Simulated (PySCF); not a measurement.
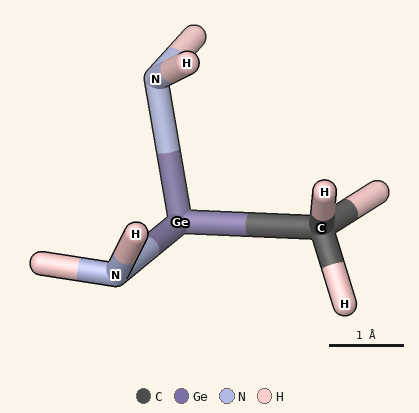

*The structure as given in the input (stick view, seen at an oblique angle). Sticks mark near contacts.*

**Geometry relaxation, with input and output: CH₇GeN₂ (charge −1)**

System: CH₇GeN₂, charge −1.
Method: PBE0-D3(BJ)/def2-SVP geometry optimisation from the GFN2-xTB point and Hessian, gas phase (PySCF 2.14.0).

## Input file
```
{"job": {"xc": "PBE0", "basis": "def2-SVP", "kind": "refine"}, "charge": -1, "multiplicity": 1}
C     -1.091802    -1.014253     0.282385
Ge     0.369541     0.255218     1.110554
N      0.000774     1.806151    -0.116173
N      1.807146    -0.536353     0.016409
H     -2.100659    -0.734140     0.609235
H     -0.934227    -2.047984     0.598511
H     -1.098222    -1.011497    -0.810605
H     -0.836178     2.281536     0.212870
H     -0.253676     1.445261    -1.031913
H      2.616752     0.076803     0.061671
H      1.525977    -0.518071    -0.958907
```

The first line tells a small driver script what to run in PySCF; the rest is the geometry in Å.

Hardware: 1 CPU thread, shared host.

Launched with:
```bash
OMP_NUM_THREADS=1 python <driver script> task.json out
```

## What the program printed
```
step      E/eV     max force
  0    -60628.00374   0.9945
  1    -60628.05683   0.3897
  2    -60628.06062   0.5444
  3    -60628.05120   0.4556
  4    -60628.06620   0.1978
  5    -60628.06618   0.1184
  6    -60628.06774   0.0384
  7    -60628.06706   0.2716
  8    -60628.06915   0.1111
  9    -60628.06976   0.0283
 10    -60628.07059   0.1249
 11    -60628.07132   0.1062
 12    -60628.07181   0.0237
 13    -60628.07176   0.1342
 14    -60628.07209   0.0588
 15    -60628.07209   0.0709
 16    -60628.07224   0.0267
 17    -60628.07227   0.0234
 18    -60628.07231   0.0131
```

## Trajectory as extended XYZ (Å, eV, eV/Å), 10 of the 19 frames kept, from step=0 to step=18
```
11
Properties=species:S:1:pos:R:3:forces:R:3 step=0 energy=-60628.00374
C    -1.0918   -1.0143    0.2824    0.4270   0.3780   0.5070
Ge    0.3695    0.2552    1.1106   -0.1690   0.0100  -0.9800
N     0.0008    1.8062   -0.1162    0.5130  -0.2570   0.6060
N     1.8071   -0.5364    0.0164   -0.3500  -0.1360   0.6430
H    -2.1007   -0.7341    0.6092   -0.2610   0.1700   0.1310
H    -0.9342   -2.0480    0.5985    0.1060  -0.4410   0.1590
H    -1.0982   -1.0115   -0.8106    0.1080   0.1000  -0.5270
H    -0.8362    2.2815    0.2129   -0.2480   0.1290   0.1010
H    -0.2537    1.4453   -1.0319   -0.1450  -0.1970  -0.3000
H     2.6168    0.0768    0.0617    0.1530   0.1890   0.0370
H     1.5260   -0.5181   -0.9589   -0.1340   0.0550  -0.3770
11
Properties=species:S:1:pos:R:3:forces:R:3 step=2 energy=-60628.06062
C    -1.0626   -1.0158    0.2782   -0.0700  -0.0380   0.0070
Ge    0.3595    0.2519    1.0572   -0.0020  -0.0040  -0.0910
N    -0.0077    1.7692   -0.1424   -0.5100   0.0840  -0.1710
N     1.7868   -0.5538    0.0078   -0.0510  -0.0520   0.0670
H    -2.0869   -0.6689    0.5239    0.0930  -0.0110  -0.0160
H    -0.9572   -2.0446    0.6740    0.0070   0.0580  -0.0260
H    -0.9898   -1.0769   -0.8292    0.0090   0.0110   0.0590
H    -0.7393    2.3595    0.2930    0.3440  -0.3100  -0.2450
H    -0.4479    1.4111   -1.0125    0.1600   0.2080   0.4350
H     2.6092    0.0435    0.1080    0.0280   0.0350   0.0090
H     1.5414   -0.4725   -0.9839   -0.0080   0.0190  -0.0280
11
Properties=species:S:1:pos:R:3:forces:R:3 step=4 energy=-60628.06620
C    -1.0658   -1.0120    0.2827    0.0180   0.0050  -0.0170
Ge    0.3566    0.2545    1.0500    0.0100  -0.0050   0.0360
N    -0.0092    1.7706   -0.1447   -0.1670   0.0140  -0.1050
N     1.7813   -0.5590    0.0083    0.0140   0.0220  -0.0620
H    -2.0824   -0.6803    0.5591   -0.0450   0.0210   0.0100
H    -0.9379   -2.0439    0.6536    0.0140  -0.0310   0.0180
H    -1.0170   -1.0480   -0.8245    0.0070   0.0000  -0.0270
H    -0.7595    2.3333    0.2737    0.1170  -0.0760  -0.0670
H    -0.4176    1.4168   -1.0223    0.0390   0.0720   0.1540
H     2.6107    0.0290    0.1249   -0.0330  -0.0170  -0.0080
H     1.5462   -0.4584   -0.9869    0.0260  -0.0040   0.0670
11
Properties=species:S:1:pos:R:3:forces:R:3 step=6 energy=-60628.06774
C    -1.0633   -1.0144    0.2798   -0.0270  -0.0110  -0.0020
Ge    0.3577    0.2529    1.0509   -0.0010  -0.0020   0.0050
N    -0.0130    1.7678   -0.1444   -0.0270   0.0090  -0.0150
N     1.7824   -0.5586    0.0076    0.0290   0.0140  -0.0210
H    -2.0822   -0.6679    0.5391    0.0300  -0.0190  -0.0130
H    -0.9473   -2.0437    0.6680   -0.0060   0.0300  -0.0160
H    -0.9979   -1.0642   -0.8275   -0.0020  -0.0040   0.0270
H    -0.7471    2.3403    0.2821    0.0330  -0.0110  -0.0130
H    -0.4361    1.4198   -1.0127   -0.0130   0.0090   0.0220
H     2.6086    0.0349    0.1175   -0.0250  -0.0160  -0.0020
H     1.5436   -0.4643   -0.9862    0.0100   0.0010   0.0280
11
Properties=species:S:1:pos:R:3:forces:R:3 step=8 energy=-60628.06915
C    -1.0639   -1.0154    0.2778    0.0120   0.0080  -0.0050
Ge    0.3539    0.2572    1.0434    0.0010  -0.0020   0.0190
N    -0.0168    1.7627   -0.1638   -0.0740   0.0050  -0.0490
N     1.7830   -0.5649    0.0134    0.0480   0.0530  -0.0850
H    -2.0828   -0.6837    0.5496   -0.0160   0.0020  -0.0010
H    -0.9316   -2.0454    0.6548    0.0000  -0.0070   0.0040
H    -1.0087   -1.0555   -0.8294    0.0000  -0.0050  -0.0070
H    -0.7136    2.3670    0.2823    0.0510  -0.0350  -0.0320
H    -0.4857    1.4159   -1.0103    0.0180   0.0340   0.0740
H     2.6148    0.0198    0.1398   -0.0730  -0.0440  -0.0140
H     1.5568   -0.4550   -0.9836    0.0320  -0.0080   0.0960
11
Properties=species:S:1:pos:R:3:forces:R:3 step=10 energy=-60628.07059
C    -1.0600   -1.0207    0.2716   -0.0310  -0.0150   0.0060
Ge    0.3540    0.2566    1.0398   -0.0120  -0.0060  -0.0280
N    -0.0239    1.7554   -0.1751   -0.1080   0.0410  -0.0130
N     1.7872   -0.5655    0.0148    0.0230   0.0060  -0.0140
H    -2.0829   -0.6746    0.5180    0.0490  -0.0220  -0.0140
H    -0.9436   -2.0453    0.6729   -0.0080   0.0440  -0.0220
H    -0.9844   -1.0850   -0.8346   -0.0020   0.0010   0.0420
H    -0.6675    2.3983    0.2983    0.0720  -0.0770  -0.0670
H    -0.5507    1.4190   -0.9911    0.0330   0.0370   0.0860
H     2.6148    0.0230    0.1405   -0.0220  -0.0130  -0.0020
H     1.5625   -0.4586   -0.9809    0.0070   0.0040   0.0260
11
Properties=species:S:1:pos:R:3:forces:R:3 step=12 energy=-60628.07181
C    -1.0606   -1.0215    0.2700    0.0080  -0.0060  -0.0120
Ge    0.3512    0.2577    1.0303    0.0110   0.0010   0.0210
N    -0.0317    1.7483   -0.1910    0.0110   0.0100   0.0020
N     1.7897   -0.5707    0.0154   -0.0050   0.0110  -0.0170
H    -2.0822   -0.6819    0.5203   -0.0160   0.0070   0.0040
H    -0.9375   -2.0445    0.6682    0.0030  -0.0080   0.0050
H    -0.9891   -1.0851   -0.8350    0.0000  -0.0010  -0.0070
H    -0.6341    2.4165    0.2946    0.0050  -0.0010   0.0010
H    -0.5984    1.4184   -0.9786   -0.0170  -0.0060  -0.0140
H     2.6195    0.0095    0.1608   -0.0080  -0.0050  -0.0010
H     1.5786   -0.4439   -0.9808    0.0070  -0.0010   0.0180
11
Properties=species:S:1:pos:R:3:forces:R:3 step=14 energy=-60628.07209
C    -1.0593   -1.0231    0.2680   -0.0030   0.0030   0.0000
Ge    0.3520    0.2581    1.0277   -0.0060   0.0030   0.0010
N    -0.0360    1.7447   -0.1997    0.0090  -0.0440  -0.0380
N     1.7900   -0.5716    0.0143    0.0040  -0.0020   0.0010
H    -2.0818   -0.6789    0.5108   -0.0010  -0.0010   0.0010
H    -0.9407   -2.0438    0.6735    0.0020  -0.0030   0.0020
H    -0.9817   -1.0939   -0.8363    0.0010   0.0000  -0.0020
H    -0.6125    2.4265    0.2961   -0.0210   0.0320   0.0190
H    -0.6317    1.4167   -0.9677    0.0130   0.0090   0.0190
H     2.6228    0.0015    0.1685    0.0020   0.0010   0.0020
H     1.5843   -0.4337   -0.9810    0.0000   0.0010  -0.0040
11
Properties=species:S:1:pos:R:3:forces:R:3 step=16 energy=-60628.07224
C    -1.0604   -1.0246    0.2669    0.0060   0.0010   0.0030
Ge    0.3501    0.2581    1.0247    0.0020  -0.0020  -0.0010
N    -0.0386    1.7402   -0.2072   -0.0220   0.0100  -0.0040
N     1.7908   -0.5730    0.0142   -0.0020   0.0040  -0.0030
H    -2.0832   -0.6835    0.5115   -0.0070   0.0030   0.0030
H    -0.9379   -2.0447    0.6725    0.0010  -0.0060   0.0020
H    -0.9841   -1.0958   -0.8372    0.0010   0.0000  -0.0080
H    -0.5937    2.4379    0.2938    0.0130  -0.0170  -0.0160
H    -0.6534    1.4166   -0.9616    0.0090   0.0080   0.0170
H     2.6247   -0.0037    0.1776   -0.0030  -0.0020   0.0000
H     1.5911   -0.4248   -0.9811    0.0020  -0.0010   0.0060
11
Properties=species:S:1:pos:R:3:forces:R:3 step=18 energy=-60628.07231
C    -1.0605   -1.0253    0.2659    0.0000   0.0000   0.0010
Ge    0.3491    0.2588    1.0219    0.0000  -0.0010  -0.0010
N    -0.0416    1.7366   -0.2151   -0.0090  -0.0030  -0.0090
N     1.7908   -0.5744    0.0146    0.0010   0.0020  -0.0010
H    -2.0839   -0.6872    0.5134    0.0000   0.0000   0.0000
H    -0.9338   -2.0455    0.6701    0.0000  -0.0010   0.0000
H    -0.9862   -1.0949   -0.8386    0.0000   0.0000  -0.0010
H    -0.5768    2.4459    0.2899    0.0010   0.0010  -0.0020
H    -0.6753    1.4159   -0.9545    0.0080   0.0040   0.0090
H     2.6266   -0.0107    0.1869   -0.0010  -0.0010   0.0000
H     1.5971   -0.4165   -0.9803    0.0000  -0.0010   0.0030
```

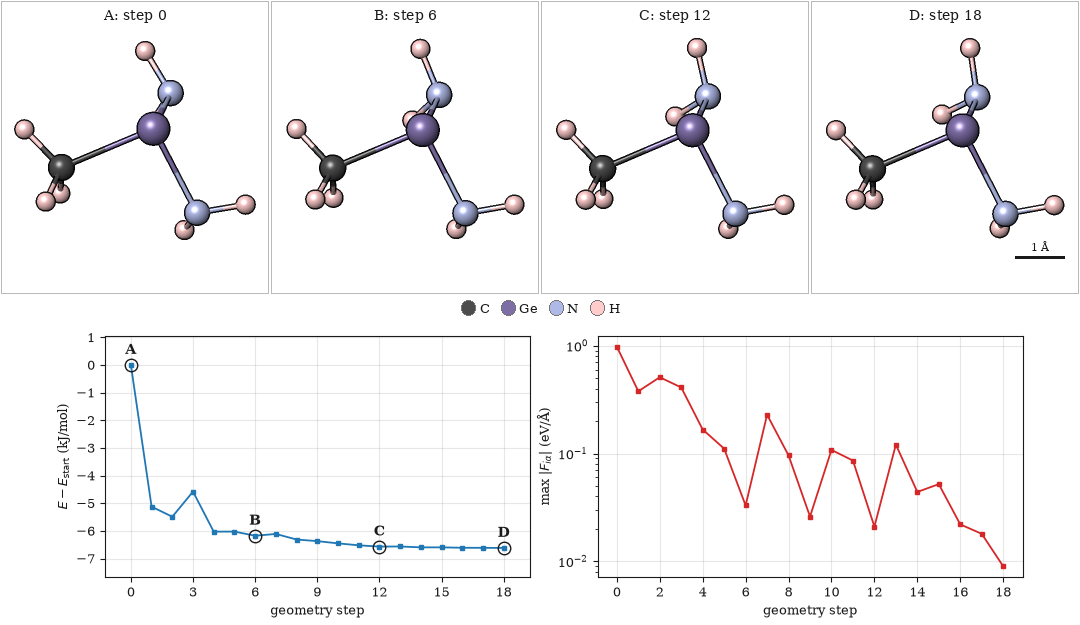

*Frames of the relaxation (ball-and-stick view, seen at a tilt) above the curves, on which the letters mark them (steps are counted from 0).*

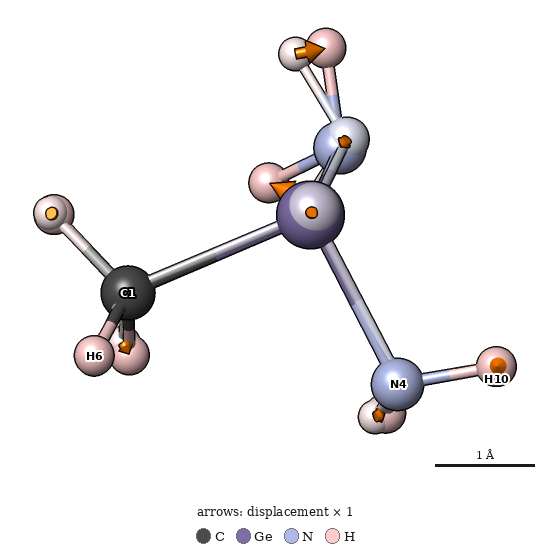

*Start (faint) and end (solid) with the displacements as orange arrows, at true length (ball-and-stick view, seen at a tilt). The two geometries are laid on each other by the best rigid fit.*

The largest move after the best rigid fit is that of H9, 0.43 Å. By element the largest moves are H 0.43 Å, N 0.13 Å, Ge 0.09 Å, C 0.04 Å. Among the contacts that change: C1–Ge2 2.105 → 2.051 Å, Ge2–N3 2.012 → 1.966 Å, Ge2–N4 1.972 → 1.946 Å, C1–H7 1.093 → 1.109 Å. Among the angles that change: N3–Ge2–N4 96.0° → 98.2°, Ge2–C1–H7 113.3° → 111.1°. The energy falls by 6.62 kJ/mol in 18 geometry steps. The largest force component goes from 0.98 to 0.009 eV/Å. (Atoms are counted from 1 in the order of the input.)

## Summary

| quantity | value |
| --- | --- |
| outcome | converged |
| total energy | −2228.040581 hartree |
| wall time | 1.8 min |
| peak memory | 0.56 GiB |

Hardware: one thread of Arm Neoverse V1. The machine was shared with other jobs.
